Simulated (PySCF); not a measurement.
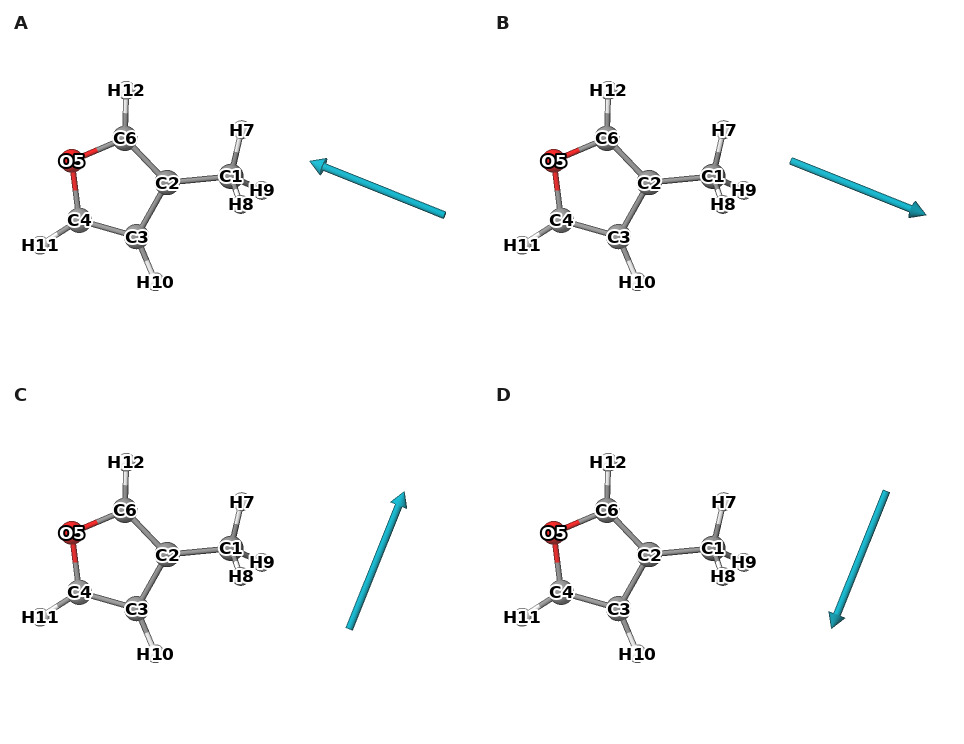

The same molecule four times, each with an arrow. The geometry was computed by an optimisation with PBE0-D3(BJ)/def2-SVP. No frequency run is at hand to confirm it as a minimum. Method: ωB97X-D/pcSseg-2, gas phase (PySCF 2.14.0).

> Which arrow points along the dipole moment, from the negative to the positive end?

B. The dipole moment is 0.91 D; it points from the side of O5, H11 to the side of H8, H9 (the outermost atoms at the two ends).

Run time: the wB97X-D/pcSseg-2 NMR shielding run behind this (12 atoms in its input) took 44 s on one thread of Arm Neoverse V1, with a peak memory of 1.3 GiB. The host was shared with other jobs.
